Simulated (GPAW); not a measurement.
## Energy mapping worked by hand: 1 ML Co on Nb(001), 1 substrate layers

Aim: get Heisenberg couplings of 1 ML Co on Nb(001), 1 substrate layers from the energies of collinear orders, with pencil and paper, and test them on an order left out of the fit.

Method: LDA; plane waves with GPAW's PAW setups, scalar-relativistic, in GPAW 26.7.0.

## (1) Set-up

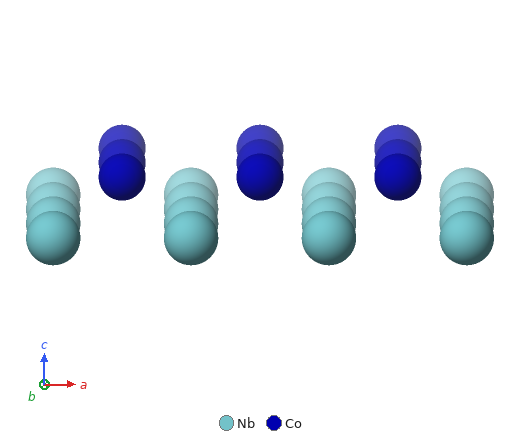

Start, viewed nearly edge on; niobium teal, cobalt blue. 3×3×1 cells are drawn. Some periodic images of atoms are drawn too.

The cell holds 2 atoms: 1 Nb and 1 Co. Its edges and angles: a = 3.328 Å, b = 3.328 Å, c = 15.305 Å, α = 90.0°, β = 90.0°, γ = 90.0°. pseudomorphic film on the substrate's lattice, hard-sphere layer spacings, unrelaxed, 14 A of vacuum. Vacuum lies along c.

## (2) The parallel order

All energies count from this run.

The input, order1.py:

```python
import json
import numpy as np
from ase import Atoms
from ase.parallel import paropen, parprint
from gpaw import GPAW

atoms = Atoms(['Nb', 'Co'],
    cell=[[3.3279, 0.0, 0.0],
         [0.0, 3.3279, 0.0],
         [0.0, 0.0, 15.305429]],
    scaled_positions=[[0.0, 0.0, 0.457354],
         [0.5, 0.5, 0.542646]],
    pbc=True,
    magmoms=[0.0, 2.0])
atoms.calc = GPAW(mode={'name': 'pw', 'ecut': 550},
    xc='LDA',
    kpts={'size': (8, 8, 1), 'gamma': True},
    occupations={'name': 'fermi-dirac', 'width': 0.05},
    convergence={'density': 1e-05, 'energy': 1e-05},
    maxiter=200,
    symmetry={'tolerance': 1e-4},
    txt='order1.txt')
e = atoms.get_potential_energy(force_consistent=True)
res = {'free_energy': e, 'energy_sigma0': atoms.get_potential_energy(), 'fermi_energy': atoms.calc.get_fermi_level()}
res['moments'] = atoms.get_magnetic_moments().tolist()
res['total'] = atoms.get_magnetic_moment()
parprint('site moments (muB):', np.round(res['moments'], 3))
parprint(f"total moment: {res['total']:.3f} muB")
parprint(f'free energy: {e:.6f} eV')
atoms.calc.write('order1.gpw')
n = atoms.calc.get_pseudo_density()
up, down = (atoms.calc.get_pseudo_density(spin=i) for i in (0, 1))
np.savez('grids.npz', density=n, spin=up - down)
with paropen('results.json', 'w') as f:
    json.dump(res, f)
```

Started as:

```sh
$ OMP_NUM_THREADS=1 mpirun -n 2 gpaw python order1.py > order1.log
```

What it wrote:

```text
site moments (muB): [0.321 1.196]
total moment: 1.919 muB
free energy: -16.156791 eV

--- order1.txt ---
Input parameters:
  mode=PW(ecut=550),
  convergence={'density': 1e-05, 'energy': 1e-05},
  kpts=MonkhorstPack(size=(8, 8, 1), gamma=True),
  maxiter=200,
  occupations=Occupations(name='fermi-dirac', width=0.05),
  symmetry=Symmetry(tolerance=0.0001),
  xc=XC(name='LDA')

Diagonalizing LCAO Hamiltonian
[...]
|          6 |        -4.246 |     1.000 |        -3.547 |     1.000 |
|          7 |        -3.325 |     1.000 |        -2.501 |     1.000 |
[...]
|         15 |         0.612 |     0.000 |         0.904 |     0.000 |
|         16 |         1.773 |     0.000 |         2.015 |     0.000 |
|         17 |         2.792 |     0.000 |         2.957 |     0.000 |
|         18 |         3.304 |     0.000 |         3.411 |     0.000 |

No gap
No difference between direct/indirect transitions

[key lines of the parts left out:]
Free energy:     -16.156791
Converged in 23 steps
dipole moment: (-12.204772, -12.204772, -0.047499)  # |e|*Ang
Fermi level: -1.744
```

Run time: 60 s. Hardware: 2 MPI ranks of Intel Xeon Platinum 8259CL at 2.50GHz (Skylake/Cascade Lake), shared host; peak memory 0.52 GiB.

Spin moment in the augmentation sphere by atom:

| atom | spin moment in the augmentation sphere (μB) |
| --- | --- |
| Nb1 | 0.32 |
| Co2 | 1.20 |

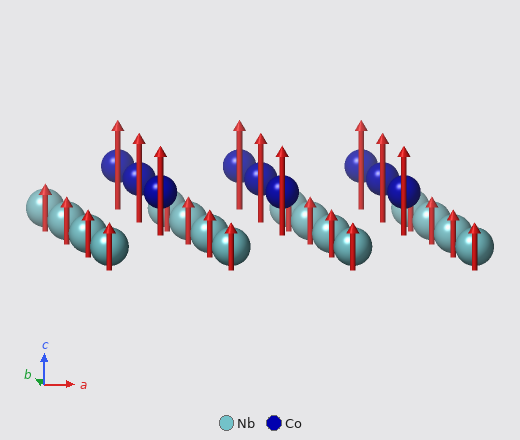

Spin moment in the augmentation sphere as arrows, the longest 1.20 μB. Up and down stand for the sign. Arrows give size and sign along the axis of quantisation, drawn up and down the page. Each arrow also spans its atom, so small moments look longer than they are. 3×3×1 cells are drawn. Some periodic images of atoms are drawn too.

Read from the output:

```yaml
magnetization: 1.919 μB
final_state: ferromagnetic
```

After 23 cycles the largest moment stands at 1.20 μB.

## (3) The orders used for the fit

The other orders were run with the same settings, on meshes that hold the same points. Free energies (smearing 0.05 eV, its entropy term included) are divided by the number of Co atoms; q is in fractions of the reciprocal vectors of the first run's cell.

| order | atoms | mesh | free energy (eV) | eV per Co | largest moment (μB) |
| --- | --- | --- | --- | --- | --- |
| F + | 2 | 8×8×1 | -16.1568 | -16.1568 | 1.20 |
| AF q=(1/2,1/2,0) +- | 4 | 4×8×1 | -32.3904 | -16.1952 | 1.38 |

## (4) Counting neighbours

With E = −Σ J e_i·e_j over ordered pairs of unit vectors, turning a neighbour from parallel to opposed costs 2J a Co atom. So an order lies 2 Σ n J over the parallel one, n being the opposed neighbours in each shell.

| shell | distance (Å) | neighbours | opposed in AF q=(1/2,1/2,0) +- | opposed in AF q=(0,1/2,0) +- |
| --- | --- | --- | --- | --- |
| J1 | 3.33 | 4 | 4 | 2 |
| J2 | 4.71 | 4 | 0 | 4 |

Only J1 is kept.

## (5) Solving

```
2 × 4 × J1 = -38.40 meV    (AF q=(1/2,1/2,0) +-)
J1 = -4.80 meV
```

## (6) The test

The couplings now give the orders that were left out:

```
2 × 2 × (-4.80) = -19.20 meV    (AF q=(0,1/2,0) +-)
```

The runs themselves:

| order | atoms | mesh | free energy (eV) | eV per Co | largest moment (μB) | over the parallel order (meV) | foretold (meV) |
| --- | --- | --- | --- | --- | --- | --- | --- |
| AF q=(0,1/2,0) +- | 4 | 8×4×1 | -32.3698 | -16.1849 | 1.40 | -28.09 | -19.20 |

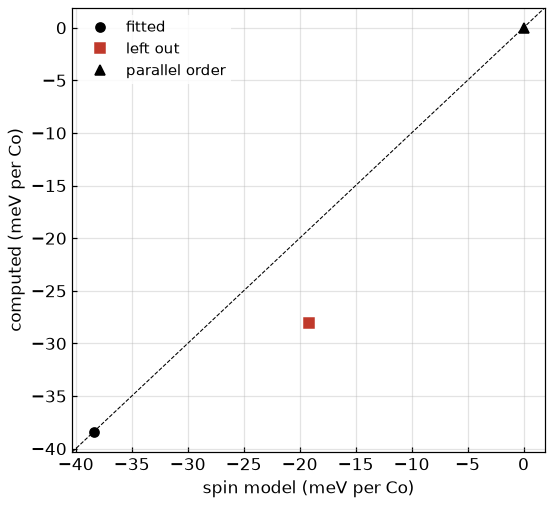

Computed energies of the orders against the model; the dashed line marks agreement.

## (7) One more shell

The miss asks for the next shell, which takes one more order into the fit and leaves none for a test.

```
2 × 4 × J1 = -38.40 meV    (AF q=(1/2,1/2,0) +-)
2 × 2 × J1 + 2 × 4 × J2 = -28.09 meV    (AF q=(0,1/2,0) +-)
J1 = -4.80 meV
J2 = -1.11 meV
```

## (8) Outcome

```json
{
  "J1 (Co–Co at 3.33 Å)": "-4.8 meV",
  "largest miss on the orders left out": "8.9 meV",
  "J1 with 2 shells": "-4.8 meV",
  "J2 with 2 shells": "-1.11 meV"
}
```

The model misses the order left out by 8.9 meV, 23 % of the span of the orders, so it holds only roughly. With the next shell added the couplings are J1 = -4.80 and J2 = -1.11 meV, untested. The first dropped shell that the test feels is J2 at 4.71 Å. The site moments spread by 15 % over the orders, so moments are not rigid and part of the miss lies outside a spin model. In a metal couplings reach far, and the mesh was not tested. The couplings are effective ones: further shells with opposed neighbours are folded into them or show in the miss. No mean-field temperature is given: it needs a model that holds, an unfrustrated order and couplings in all three dimensions.

[Logs and program files are shortened in this print: banners, set-up blocks, solver, clock and traceback lines can be left out without a mark of their own.]

[Logs are printed without paths, hosts, clocks, repeated set-up lines and the standing remarks that a program may print on its own settings, such as how far it seeks lower states.]

[Hosts, paths, dates, database ids (printed as entryN), source tags and the programs' standing remarks are cut or masked in the printed files.]

[Where a cell is said to come from a database of computed structures, the database is the Materials Project.]
